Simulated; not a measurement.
Run report: Sc2SiI2, band-structure calculation

Sc2SiI2 (5 atoms in the cell), computed with DFT PBE, scalar-relativistic, plane waves, PAW, no spin polarisation.

The structure was made by a generator, so it may or may not be a known phase. Figures and captions count atoms from 1; the log counts them from 0 in places.

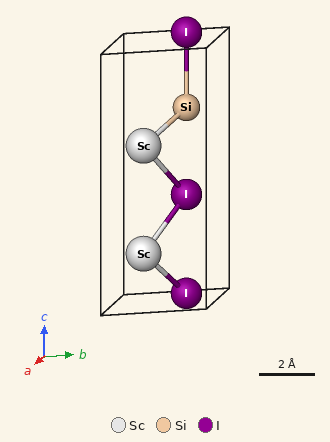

The structure as given in the input (ball-and-stick view of the cell of the calculation, seen slightly off an axis). An atom can appear more than once, as a periodic image.

Input file:
```yaml
crystal:
  lattice:
    - [4.1137555909, 0.0, 0.0]
    - [-2.0568777955, 3.5626168467, 0.0]
    - [0.0, 0.0, 9.8330368372]
  atoms:
    - { symbol: Sc, position: [0.6666666667, 0.3333333333, 0.2022733314] }
    - { symbol: Sc, position: [0.6666666667, 0.3333333333, 0.6154802674] }
    - { symbol: Si, position: [0.3333333333, 0.6666666667, 0.7274350184] }
    - { symbol: I, position: [0.3333333333, 0.6666666667, 0.0153426226] }
    - { symbol: I, position: [0.3333333333, 0.6666666667, 0.3937577903] }
basis:
  ecutwfc: 420
kpoints:
  mp_grid: { grid: [12, 12, 4] }
  band_path:
    path:
      - [[0.0, 0.0, 0.0], [0.5, 0.0, 0.0], [0.33333333, 0.33333333, 0.0], [0.0, 0.0, 0.0], [0.0, 0.0, 0.5], [0.5, 0.0, 0.5], [0.33333333, 0.33333333, 0.5], [0.0, 0.0, 0.5]]
      - [[0.5, 0.0, 0.5], [0.5, 0.0, 0.0]]
      - [[0.33333333, 0.33333333, 0.5], [0.33333333, 0.33333333, 0.0]]
    npoints: 14
hamiltonian:
  xc: pbe
scf:
  occupations: { method: gaussian, width: 0.1 }
  n_extra_bands: 12
output:
  forces: true
  stress: true
  eigenvalues: true
  populations: true
  dos: { projected: true, de: 0.02, nscf_kmesh: { grid: [15, 15, 5] } }
  bader: true
  write_density: true
  write_potential: true
  elf: true
  volumetric_format: npy
```

Launched with:
```bash
dft run input.yaml --threads 1 --pin off --max-ram 2560MiB --backend cpu --events-out ev --progress --plain --runs-dir out
```

The program's output:
```
scf.n_extra_bands = 12 over 30 filled bands (N_el = 60.0): the run solves 42 bands
Engine: dft, x86_64-unknown-linux-gnu
Pseudopotentials: kind: paw
Pseudopotential: Sc, paw, valence charge 11, recommended cutoff 420 eV (normal), Sc.paw
Pseudopotential: Si, paw, valence charge 4, recommended cutoff 420 eV (normal), Si.paw
Pseudopotential: I, paw, valence charge 17, recommended cutoff 420 eV (normal), I.paw
Functional definition: PBE
  parameter kappa = 0.804
  parameter beta = 0.06672455060314922
  exchange = pbe_x(kappa = kappa, mu = beta*pi^2/3)
  correlation = pbe_c(beta = beta)
Crystal: 5 atoms, lattice volume = 144.110 Å³
Basis set: ecut = 420 eV, 2805 PW (Γ), exchange–correlation on 60×60×144 points (8 copies of the dense FFT grid, shifted against one another)
Bands: 42, of which v1, the nominal top of the filled ones, is band 30 counted from 1 (29 counted from 0)
Symmetry: 6 space group operations
Space group: P3m1 (ITA 156), of the structure as read, at distance tolerance 5.2e-5 Å
k-points: 69 of 576 (time reversal used)
Non-local potential: Sc, projectors of the file, l = 0: 3, l = 1: 2, l = 2: 3, l = 3: 1
Non-local potential: Si, projectors of the file, l = 0: 2, l = 1: 2, l = 2: 2
Non-local potential: I, projectors of the file, l = 0: 2, l = 1: 2, l = 2: 2, l = 3: 2
PAW form: soft (Blöchl's): semilocal exchange-correlation on the pseudo side does not see the compensation charge
PAW one-centre angular grid: Sc, 590 points (default); XC on 64 Gauss nodes
PAW one-centre angular grid: Si, 110 points (default); XC on 64 Gauss nodes
PAW one-centre angular grid: I, 590 points (default); XC on 64 Gauss nodes
Initial density: superposition of atomic densities (neutral atoms: chi_scale 0, normalization atom), corrected by the library's trained network
Initial wavefunctions: pseudopotential atomic-orbital guess
Functional: x = pbe(κ = 0.804, μ = 0.2195149727645171), c = pbe(β = 0.06672455060314922)
SCF iter   1: F=—  HF=-19934.514157 eV  |F-HF|=—  |Δ(HF+E_count)|=         —  Δρ=4.40e-3  dr2=8.41e-2  ethr=1.77e-3  ⟨swp⟩=7.8  Hψ=13608  notcnv=0
preconditioner: auto → LDOS  [metal: Δε(μ)=0.014 eV  Ē_g=7.773 eV  σ=0.100 eV  W_gap=0.08  n_scr=36 (ndim 8)  ℏωp=15.1 eV  f_vac=0.020  D(μ)=2.87/eV (n_scr^D=22)  β→1.0]
SCF iter   2: F=—  HF=-19934.507864 eV  |F-HF|=—  |Δ(HF+E_count)|=   6.29e-3  Δρ=2.92e-3  dr2=5.05e-2  ethr=1.40e-4  ⟨swp⟩=2.0  Hψ=4699  notcnv=0  defer=261
SCF iter   3: F=—  HF=-19934.502912 eV  |F-HF|=—  |Δ(HF+E_count)|=   4.95e-3  Δρ=7.29e-4  dr2=2.28e-3  ethr=8.42e-5  ⟨swp⟩=2.0  Hψ=2926  notcnv=0  defer=261
SCF iter   4: F=—  HF=-19934.503040 eV  |F-HF|=—  |Δ(HF+E_count)|=   1.28e-4  Δρ=4.39e-4  dr2=3.94e-4  ethr=3.81e-6  ⟨swp⟩=2.0  Hψ=4571  notcnv=0  defer=261
SCF iter   5: F=—  HF=-19934.502955 eV  |F-HF|=—  |Δ(HF+E_count)|=   8.52e-5  Δρ=8.00e-5  dr2=2.25e-5  ethr=6.57e-7  ⟨swp⟩=2.0  Hψ=4558  notcnv=0  defer=261
SCF iter   6: F=—  HF=-19934.502952 eV  |F-HF|=—  |Δ(HF+E_count)|=   2.98e-6  Δρ=3.28e-5  dr2=2.17e-6  ethr=3.75e-8  ⟨swp⟩=2.0  Hψ=4738  notcnv=0  defer=138
SCF iter   7: F=—  HF=-19934.502952 eV  |F-HF|=—  |Δ(HF+E_count)|=   1.63e-7  Δρ=7.89e-6  dr2=1.85e-7  ethr=3.62e-9  ⟨swp⟩=2.0  Hψ=4594  notcnv=0  defer=137
SCF iter   8: F=-19934.502952 eV  HF=-19934.502952 eV  |F-HF|=6.48e-10  |Δ(HF+E_count)|=   1.94e-8  Δρ=2.74e-6  dr2=1.22e-8  ethr=1.67e-10  ⟨swp⟩=16.0  Hψ=19527  notcnv=0
SCF 1 converged in 8 iterations: F = -19934.502952 eV  dr2 = 1.22e-8
  greatest PAW one-centre occupation: 0.999 electrons in one spin orbital (limit 2), on the I atom at site 4 (counted from 0), in its partial waves of l = 2
NSCF: frozen V_eff on 129 k-points
NSCF: frozen V_eff on 119 k-points
SCF converged after 8 iterations
Free energy (F): -19934.502952 eV
Harris-Foulkes:  -19934.502952 eV  (|F-HF|=6.48e-10)
Internal energy: -19934.487561 eV  (E = F + TS)
E sigma→0 (E₀):  -19934.495256 eV
Entropy (-TS):   -0.015391 eV (-3.078 meV/atom)
Fermi energy:    8.828401 eV
--- Per-component energies (eV) ---
  E_band       = -1092.016784
  E_kinetic    = 940.795861
  E_local      = -6353.180455  (includes V_loc(G=0)·N_el)
  E_nonlocal   = 14.557051
  E_hartree    = 2969.238334
  E_xc         = -519.701325
  E_vxc        = -561.973854  (∫ρ·V_xc dr)
  E_paw        = -12058.004744  (= ΣΔE_a)
  E_vpaw       = -1070.690562  (= ΣTr[D̂ρ^β])
  E_aug_tail   = 0.000021  (compensation charges beyond the density's cutoff)
  E_ewald      = -4928.192304
  E_smearing   = -0.015391  (= −TS)
  E_closure    = -0.000000  (closes the sum)
  Σ components = -19934.502952   (vs F -19934.502952, Δ=0.00e0)
--- Forces (eV/Å), atoms counted from 1 ---
  atom   1  Sc     0.00000000     0.00000000     0.00199260
  atom   2  Sc     0.00000000     0.00000000    -0.00456471
  atom   3  Si     0.00000000     0.00000000     0.00674495
  atom   4  I      0.00000000     0.00000000    -0.00486597
  atom   5  I      0.00000000     0.00000000     0.00052585
  max |Σ_I F_I| component: 1.67e-4 eV/Å
--- Stress (GPa, compression-positive) ---
       -0.001207       0.000000       0.000000
        0.000000      -0.001207       0.000000
        0.000000       0.000000      -0.027392
  P = ⅓ Tr σ = -0.0099 GPa (-0.099 kbar)
--- Band table (eV; the first three rows and the last of 69) ---
  k-point 0: bands = ["-41.6345", "-40.6577", "-38.5887", "-38.5880", "-38.5880", "-38.5654", "-38.5654", "-37.9201", "-37.9016", "-37.9016", "-37.8452", "-37.8452", "-20.3246", "-20.2653", "-20.2653", "-19.4335", "-19.2614", "-19.2614", "-6.6308", "-5.8008", "0.6470", "3.3738", "3.7567", "4.7269", "4.7269", "5.5998", "5.5998", "8.3782", "8.3782", "8.7484", "9.1064", "9.7262", "9.7262", "9.8747", "9.8747", "10.1431", "10.6675", "10.6675", "11.4260", "12.5987", "13.2741", "13.2741"]
  k-point 1: bands = ["-41.6345", "-40.6577", "-38.5887", "-38.5880", "-38.5880", "-38.5654", "-38.5654", "-37.9201", "-37.9016", "-37.9016", "-37.8452", "-37.8452", "-20.3246", "-20.2653", "-20.2653", "-19.4335", "-19.2614", "-19.2614", "-6.6275", "-5.8067", "0.7974", "2.5218", "4.7294", "4.7294", "4.7383", "5.5944", "5.5944", "8.1976", "8.3906", "8.3906", "9.1907", "9.6627", "9.6627", "9.9273", "9.9273", "10.0723", "10.6932", "10.6932", "11.4817", "12.7196", "13.1390", "13.1390"]
  k-point 2: bands = ["-41.6345", "-40.6577", "-38.5887", "-38.5880", "-38.5880", "-38.5654", "-38.5654", "-37.9201", "-37.9016", "-37.9016", "-37.8452", "-37.8452", "-20.3246", "-20.2653", "-20.2653", "-19.4335", "-19.2614", "-19.2614", "-6.6242", "-5.8127", "1.0272", "1.9966", "4.7318", "4.7318", "5.4415", "5.5891", "5.5891", "7.5882", "8.4033", "8.4033", "9.2555", "9.6149", "9.6149", "9.9659", "9.9659", "9.9779", "10.7171", "10.7171", "11.5407", "12.7419", "13.0303", "13.0303"]
  k-point 68: bands = ["-41.6328", "-40.6555", "-38.5882", "-38.5882", "-38.5879", "-38.5648", "-38.5648", "-37.9196", "-37.9018", "-37.9015", "-37.8446", "-37.8446", "-20.3146", "-20.2932", "-20.2855", "-19.4267", "-19.2908", "-19.2834", "-6.0815", "-5.3572", "2.0051", "2.6552", "2.7968", "2.8460", "3.7530", "3.8237", "5.5624", "7.3242", "7.8176", "8.8367", "9.1163", "9.5592", "9.6994", "10.4413", "10.4535", "10.5415", "10.9899", "11.3273", "11.3329", "11.8064", "12.3891", "12.5338"]
--- Löwdin populations: 5 sites ---
  site symbol       q [e]
     0     Sc     10.6391
     1     Sc     10.4086
     2     Si      4.5969
     3      I     16.9594
     4      I     17.0171
  spilling = 0.006314 (of n_electrons = 60.000000)
--- Bader charges: 5 sites ---
  site symbol  charge [e]  shift [e]
     0     Sc      1.2435     0.0002
     1     Sc      1.3551     0.0001
     2     Si     -0.9286     0.0005
     3      I     -0.7019     0.0007
     4      I     -0.9680     0.0001
  estimated error of the sums over rays = 6.2e-4 e
```

File bader_charges.tsv:
```
# site	symbol	x_ang	y_ang	z_ang	partial_charge_e	electrons	volume_ang3	relative_density_drop	shared_charge_e	partial_wave_shift_e
# quadrature_error_electrons = 6.2e-4
0	Sc	2.0569	1.1875	1.9890	1.24347	19.75653	16.28	-	1.24347	0.00020
1	Sc	2.0569	1.1875	6.0520	1.35506	19.64494	14.31	-	1.35506	0.00008
2	Si	0.0000	2.3751	7.1529	-0.92855	14.92855	33.23	-	-0.92855	0.00051
3	I	0.0000	2.3751	0.1509	-0.70194	53.70194	41.07	-	-0.70194	0.00067
4	I	0.0000	2.3751	3.8718	-0.96804	53.96804	39.21	-	-0.96804	0.00013
```

File populations.tsv:
```
# site	symbol	l	j	q
# orbitals = lowdin
# n_electrons = 60.000000
# spilling = 0.006314
0	Sc	0_3S	-	1.991614
0	Sc	0_4S	-	0.508366
0	Sc	1_3P	-	5.997840
0	Sc	2_3D	-	2.141318
1	Sc	0_3S	-	1.966865
1	Sc	0_4S	-	0.574161
1	Sc	1_3P	-	5.982719
1	Sc	2_3D	-	1.884841
2	Si	0_3S	-	1.574903
2	Si	1_3P	-	3.022009
3	I	0_5S	-	1.875218
3	I	1_5P	-	5.085341
3	I	2_4D	-	9.998842
4	I	0_5S	-	1.861128
4	I	1_5P	-	5.157219
4	I	2_4D	-	9.998755
```

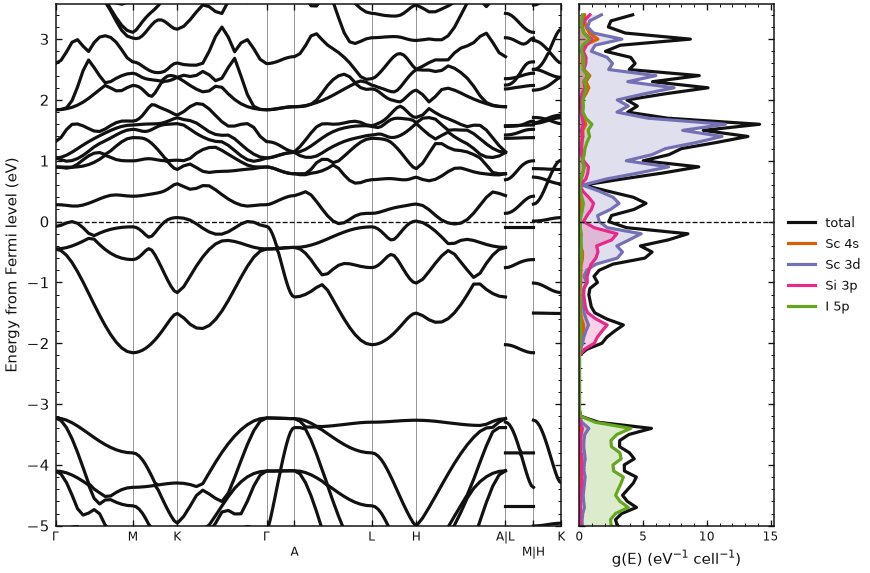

Band structure along Γ–M–K–Γ–A–L–H–A|L–M|H–K and density of states (projected on Löwdin-orthogonalised atomic shells), with energies from the Fermi level. Bands cross the Fermi level: a metal at this level of theory.

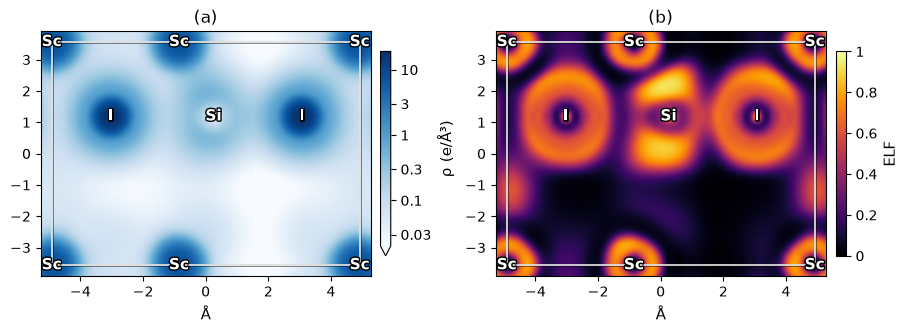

(a) valence pseudo-density; (b) electron localisation function on the (110) plane of the conventional cell. Atoms in the plane: Sc, Si and I. Sc–Si (2.62 Å): ρ is about 0.36 e/Å³ halfway; the ELF is about 0.65 at the midpoint. Si–I (2.83 Å): the density is about 0.32 e/Å³ at the midpoint, with its minimum of 0.27 e/Å³ about 1.2 Å from Si; the ELF peaks at about 0.70 between the atoms. Sc–I (3.00 Å): ρ is about 0.24 e/Å³ halfway, with its minimum of 0.18 e/Å³ about 1.3 Å from Sc; the ELF is about 0.55 at the midpoint; a polar contact without a shared pair, in a metal. Sc–I (3.22 Å): the density is about 0.15 e/Å³ at the midpoint, with its minimum of 0.11 e/Å³ about 1.4 Å from Sc; the ELF is about 0.35 at the midpoint; no shared pair; the contact is polar. Away from the nuclei the density in this plane falls to 0.01 e/Å³ at its lowest. The ELF has a maximum of about 0.60 in the space between the atoms. The strong features right at Sc lie inside the PAW spheres (semicore, d or f shells) and say nothing about bonding. Core electrons are frozen (PAW), so the fields are smoothed inside the atomic spheres.

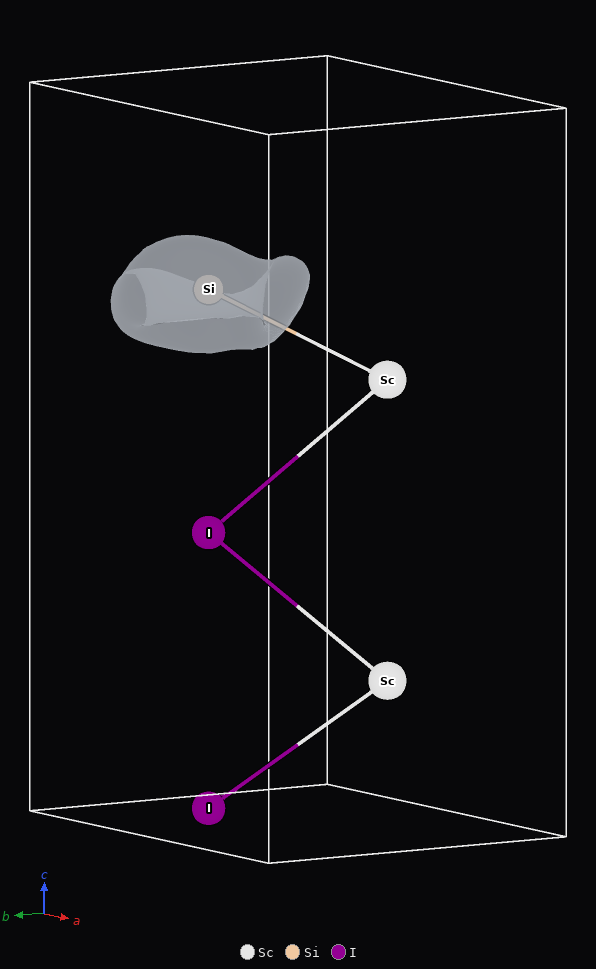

Isosurface of the ELF at 0.85 (grey), seen at an oblique angle. Core shells and regions of very low density are left out. Sticks mark near contacts. The outline is the cell set on symmetry axes. Along the contacts the grid gives the following. Sc–Si (2.62 Å): the ELF is about 0.65 at the midpoint. Si–I (2.83 Å): the ELF peaks at about 0.70 between the atoms.

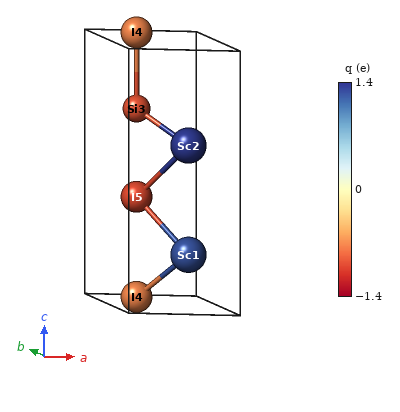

Bader charges, as the colour of each atom (ball-and-stick view of the cell of the calculation, seen slightly off an axis; atoms are numbered from 1 in the order of the input). By element: Sc +1.24 to +1.36, Si −0.93 and I −0.97 to −0.70 e.

Key numbers:

- outcome: converged
- space group (tolerance 0.01 Å): P3m1 (156)
- electrons treated: 60
- free energy: −19934.5030 eV
- Fermi energy: 8.828 eV
- gap on the k-point mesh: none (metallic)
- pressure: −0.01 GPa
- largest force (length of the vector): 0.007 eV/Å
- hardware: 1 thread of Intel Xeon @ 2.50GHz (Skylake/Cascade Lake), 189 GiB of memory available, shared host
- wall time: 5.1 min
- peak memory: 0.78 GiB
